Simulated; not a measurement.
System: CeClO, space group P4/nmm (No. 129), 6 atoms in the cell, PbFCl type.

```cif
data_structure
_symmetry_space_group_name_H-M 'P 1'
_symmetry_Int_Tables_number 1
_cell_length_a 4.0191
_cell_length_b 4.0191
_cell_length_c 7.0858
_cell_angle_alpha 90.000
_cell_angle_beta 90.000
_cell_angle_gamma 90.000
_cell_volume 114.46
loop_
_atom_site_label
_atom_site_type_symbol
_atom_site_fract_x
_atom_site_fract_y
_atom_site_fract_z
_atom_site_occupancy
Ce1 Ce 0.50000 0.00000 0.20580 1
Ce2 Ce 0.00000 0.50000 0.79420 1
O1 O 0.00000 0.00000 0.00000 1
O2 O 0.50000 0.50000 0.00000 1
Cl1 Cl 0.50000 0.00000 0.64970 1
Cl2 Cl 0.00000 0.50000 0.35030 1
```

Computed with an electronic-structure code: DFT r2SCAN+U+J, scalar-relativistic, plane waves, PAW, U = 2.5 eV, J = 0.7 eV on Ce atom 1 f; U = 2.5 eV, J = 0.7 eV on Ce atom 2 f, spin-polarised, 5×5×3 k mesh, 500 eV cutoff.

How will the Ce f shell be filled?

Counting eigenvalues over 0.6 as filled, Ce (atom A) has 1 filled f state (f¹), 1 up and 0 down; the eigenvalues sum to 1.2; Ce (atom B) has 1 filled f state (f¹), 0 up and 1 down; the eigenvalues sum to 1.2. The small eigenvalues come from mixing with neighbours' orbitals.

The run may have settled in a state above the lowest, so this need not be the ground state. Start of the run: random orbitals: random, high filling. Such runs often end in metastable states, so this need not be the lowest one. The shell occupations typed at the start changed during the run. The occupations of the open shells lower the symmetry of the state.

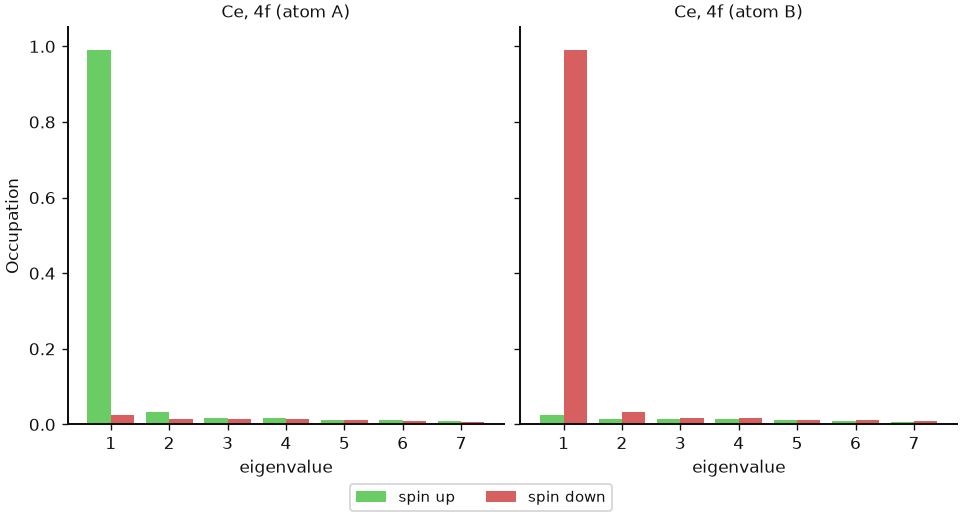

Eigenvalues of the local occupation matrix of the f shell, one panel for each unlike atom (Löwdin-orthogonalised atomic projectors).

Run time: the run behind this (6 atoms in its input) took 3.5 min on 8 threads of Arm Neoverse V2, with a peak memory of 1.4 GiB. Command: `dft run input.yaml --threads 8 --pin off --max-ram 12288MiB --backend cpu --events-out ev --progress --plain --runs-dir out`. The host was shared, and the program was a development build.
